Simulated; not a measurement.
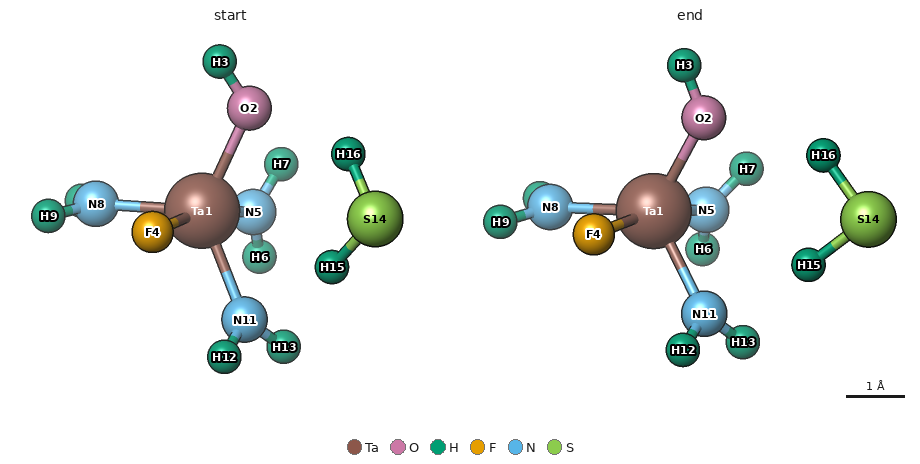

The structure of TaN₃H₉SOF before (left) and after (right) a relaxation, at one scale.

The picture is a ball-and-stick view, seen at a tilt.

The run was meant to prepare an end point of a later path (reaction) calculation, from a guessed geometry; whether the relaxed structure still is that end point isn't judged here.

The calculation used RKS PBE/def2-SVP. Settings: no spin polarisation; force threshold 0.03 eV/Å; at most 50 steps.

> Summarise the run.

The energy falls by 2.77 kcal/mol in 13 geometry steps. The largest force component goes from 0.85 to 0.016 eV/Å. The S atom moves most after the best rigid fit: 0.63 Å. Largest moves by element: S 0.63 Å, H 0.37 Å, F 0.36 Å, O 0.27 Å, N 0.22 Å, Ta 0.15 Å. Near-neighbour distances that change, for instance: H–Ta 3.113 → 3.597 Å, H–Ta 2.814 → 3.235 Å, O–Ta 1.991 → 1.931 Å, H–S 1.384 → 1.363 Å. Bond angles that change, for instance: O–Ta–N 131.3° → 118.4°, O–Ta–N 113.4° → 120.9°, Ta–O–H 123.9° → 130.7°. Cost: 49 s on 4 threads of Arm Neoverse V1 (shared host), peak memory 0.26 GiB.
